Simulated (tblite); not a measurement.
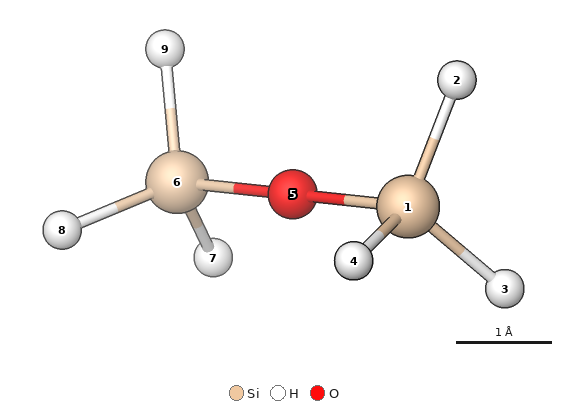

The structure (ball-and-stick view, seen at a tilt; atoms are numbered from 1 in the order of the input). Bond lengths as drawn: H–Si 1.45 Å and O–Si 1.66 Å.

**Si$_{2}$H$_{6}$O: frequency calculation**

The run: frequency calculation of Si$_{2}$H$_{6}$O ((H3Si)2O). Method and program: GFN1-xTB, R-SCC (tblite 0.8.0).

The geometry was optimised with GFN1-xTB.

What the program printed:
```
E = -11.82396857 Eh, max gradient 1.79e-05 Eh/bohr
mode   frequency/cm^-1   IR/(km/mol)
   1          44.24          0.000
   2         167.13          2.193
   3         167.17          2.194
   4         508.21          0.000
   5         610.70          0.002
   6         610.82          0.001
   7         637.34        345.201
   8         637.51        345.507
   9         834.11       1214.280
  10         853.75          0.051
  11         853.76          0.191
  12         856.37        536.907
  13         856.37        536.997
  14         864.80          0.001
  15        1026.32        325.075
  16        2237.27          1.487
  17        2237.38          0.212
  18        2237.82          2.768
  19        2238.97        629.415
  20        2239.07        648.326
  21        2239.24         92.787
imaginary modes: 0, zero-point energy 0.052303 Eh = 32.8206 kcal/mol
```

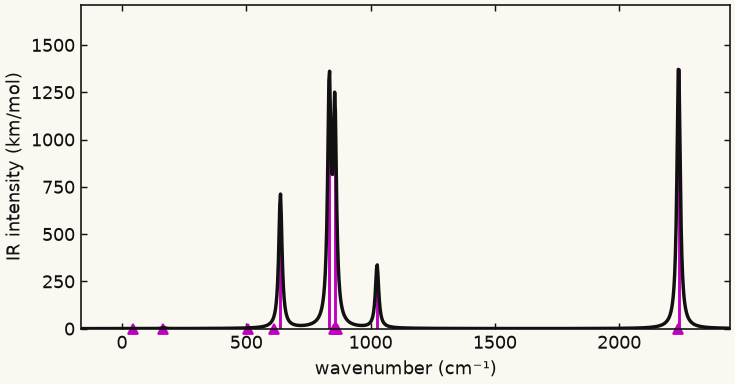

Harmonic infrared spectrum, unscaled: sticks (degenerate modes added up, dark ones marked on the axis) with a Lorentzian envelope of 16 cm⁻¹ full width, scaled to the tallest stick. 21 modes from 44 to 2239 cm⁻¹, none imaginary. The strongest line is at 2239 cm⁻¹ (1371 km/mol).

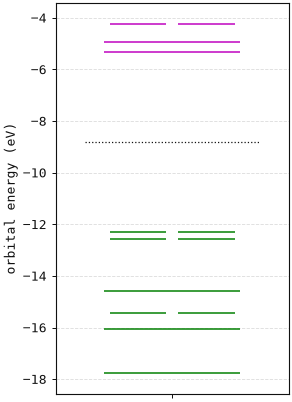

Orbital energies near the frontier; the dotted line parts filled from empty levels, and levels within 0.02 eV of each other stand side by side. Highest filled −12.31 eV, lowest empty −5.32 eV, 6.99 eV apart.

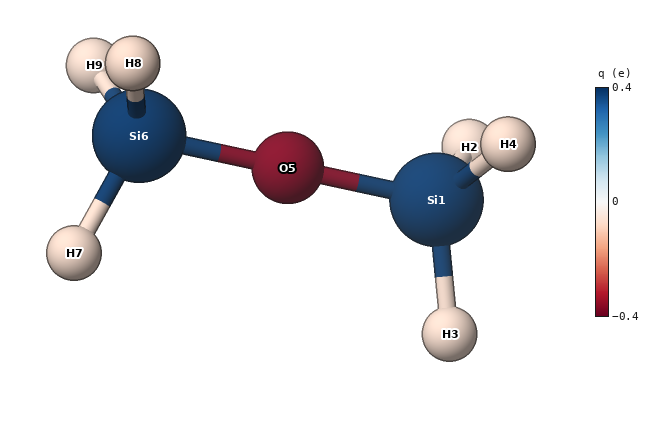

Mulliken charges, as the colour of each atom (ball-and-stick view, seen at a tilt; atoms are numbered from 1 in the order of the input). By element: Si +0.38, H −0.07 and O −0.37 e.

This output came from the following input.

Input (run.py):
```python
import json
import numpy as np
from tblite.interface import Calculator
from tblite.interface import symbols_to_numbers
from ase.data import atomic_masses

symbols = list(map(str, np.loadtxt("molecule.xyz", skiprows=2, usecols=0, dtype=str, ndmin=1)))
numbers = np.array(symbols_to_numbers(symbols))
positions = np.loadtxt("molecule.xyz", skiprows=2, usecols=(1, 2, 3), ndmin=2) / 0.529177210903

xtb = Calculator("GFN1-xTB", numbers, positions, charge=0, uhf=0)
xtb.set("verbosity", 0)
xtb.set("accuracy", 0.01)
result = xtb.singlepoint()
h = 0.005  # bohr
n = positions.size
H, D = np.zeros((n, n)), np.zeros((n, 3))
for a in range(n):
    g, d = [], []
    for sign in (1, -1):
        x = positions.ravel().copy()
        x[a] += sign * h
        xtb.update(x.reshape(-1, 3))
        y = xtb.singlepoint()
        g.append(y.get('gradient').ravel())
        d.append(y.get('dipole'))
    H[a], D[a] = (g[0] - g[1]) / (2 * h), (d[0] - d[1]) / (2 * h)
mass = np.repeat(atomic_masses[numbers], 3)
H = (H + H.T) / 2 / np.sqrt(np.outer(mass, mass))
# project out translations and rotations
com = positions - atomic_masses[numbers] @ positions / atomic_masses[numbers].sum()
T = [np.tile(v, len(numbers)) for v in np.eye(3)] + [np.cross(com, v).ravel() for v in np.eye(3)]
U, sv, _ = np.linalg.svd((np.array(T) * np.sqrt(mass)).T)
Q = U[:, (sv > 1e-3 * sv.max()).sum():]
w, V = np.linalg.eigh(Q.T @ H @ Q)
freq = np.sign(w) * np.sqrt(np.abs(w)) * 5140.487
inten = (((Q @ V).T / np.sqrt(mass)) @ D) ** 2
inten = inten.sum(axis=1) * 974.88
print(f"E = {result.get('energy'):.8f} Eh, max gradient {np.abs(result.get('gradient')).max():.2e} Eh/bohr")
print("mode   frequency/cm^-1   IR/(km/mol)")
for i, (v, s) in enumerate(zip(freq, inten), 1):
    print(f"{i:4d} {v:14.2f} {s:14.3f}")
zpe = freq[freq > 0].sum() / 2 / 219474.63
print(f"imaginary modes: {(freq < -10).sum()}, zero-point energy {zpe:.6f} Eh = {zpe * 627.5095:.4f} kcal/mol")
out = {k: np.asarray(result.get(k)).tolist() for k in ("energy", "gradient", "charges", "dipole", "orbital-energies", "orbital-occupations")}
out.update(symbols=symbols, positions=(positions * 0.529177210903).tolist(), frequencies=freq.tolist(), intensities=inten.tolist(), zpe=zpe)
json.dump(out, open("results.json", "w"))
```

File molecule.xyz:
```
9
(H3Si)2O
Si    -1.007665    -1.124919     0.683034
H     -1.195716    -0.757489     2.070820
H     -0.364279    -2.416275     0.561979
H     -2.257869    -1.088260    -0.046226
O      0.000375     0.000203     0.001025
Si     1.007703     1.124899    -0.682703
H      2.181532     0.425188    -1.160944
H      0.286923     1.750273    -1.771554
H      1.348987     2.086391     0.344559
```

Command:
```bash
python run.py
```

Key numbers:

```csv
quantity,value
outcome,converged
total energy,−11.823969 hartree
basis functions,34
largest force,0.001 eV/Å
HOMO,−12.31 eV
LUMO,−5.32 eV
zero-point energy,0.052303 hartree
dipole moment,0.00 D
"wavenumbers, lowest and highest",44 and 2239 cm⁻¹
hardware,"1 thread of Intel Xeon @ 2.70GHz, 189 GiB of memory available, shared host"
wall time,0.51 s
peak memory,0.071 GiB
```
